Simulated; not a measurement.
Single-point calculation, with input and output: GaP

GaP (Fm-3m, 2 atoms in the cell), set up with DFT, pw91, plane waves, PAW.

The structure was built on a prototype by a generator. The geometry comes from this level: r2SCAN.

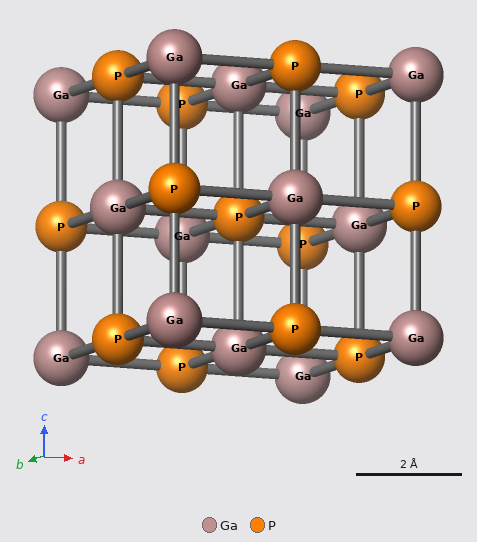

Fig. 1: The structure (ball-and-stick view of the cell 4 times as large as that of the calculation, set on its symmetry axes, seen at an oblique angle).

What the run reported:

| quantity | value |
| --- | --- |
| outcome | refused by the program |
| space group (tolerance 0.01 Å) | Fm-3m (225) |
| hardware | 4 CPU threads, shared host |

Diagnosis:

Some settings of this run were drawn to be unusual or wrong. The program refused the input: “YAML parse error: error: line 12 column 7: hamiltonian.xc: unknown variant `pw91`, expected one of `lda`, `lda-pw`, `pw92`, `pbe`, `pbesol`, `rpbe`, `revpbe`, `blyp`, `pbe0`, `revpbe0`, `b3lyp`, `b3lyp5`, `hse06`, `wpbeh`, `hiss`, `lc_wpbe`, `cam_b3lyp`, `hf`, `r2scan`, `r2scanh`, `r2scan0`, `r2scan50` --> …”

Input file:
```yaml
crystal:
  lattice:
    - [0.0, 2.5585353464, 2.5585353464]
    - [2.5585353464, 0.0, 2.5585353464]
    - [2.5585353464, 2.5585353464, 0.0]
  atoms:
    - { symbol: Ga, position: [0.0, 0.0, 0.0] }
    - { symbol: P, position: [0.5, 0.5, 0.5] }
kpoints:
  mp_grid: { grid: [6, 6, 6] }
hamiltonian:
  xc: pw91
scf:
  occupations: { method: fermi_dirac, width: 0.02 }
  n_extra_bands: 4
output:
  forces: true
  stress: true
  eigenvalues: true
```

Launch command:
```bash
dft run input.yaml --threads 4 --pin off --max-ram 3686MiB --backend cpu --events-out ev --progress --plain --runs-dir out
```

Log:
```
Error: YAML parse error: error: line 12 column 7: hamiltonian.xc: unknown variant `pw91`, expected one of `lda`, `lda-pw`, `pw92`, `pbe`, `pbesol`, `rpbe`, `revpbe`, `blyp`, `pbe0`, `revpbe0`, `b3lyp`, `b3lyp5`, `hse06`, `wpbeh`, `hiss`, `lc_wpbe`, `cam_b3lyp`, `hf`, `r2scan`, `r2scanh`, `r2scan0`, `r2scan50`
  --> <input>:12:7
   |
10 |   mp_grid: { grid: [6, 6, 6] }
11 | hamiltonian:
12 |   xc: pw91
   |       ^ hamiltonian.xc: unknown variant `pw91`, expected one of `lda`, `lda-pw`, `pw92`, `pbe`, `pbesol`, `rpbe`, `revpbe`, `blyp`, `pbe0`, `revpbe0`, `b3lyp`, `b3lyp5`, `hse06`, `wpbeh`, `hiss`, `lc_wpbe`, `cam_b3lyp`, `hf`, `r2scan`, `r2scanh`, `r2scan0`, `r2scan50`
13 | scf:
14 |   occupations: { method: fermi_dirac, width: 0.02 }
   |
```

Run time: the run behind this (2 atoms in its input) lasted 0.01 s of wall time on 4 threads (processor not recorded). The program was a development build.
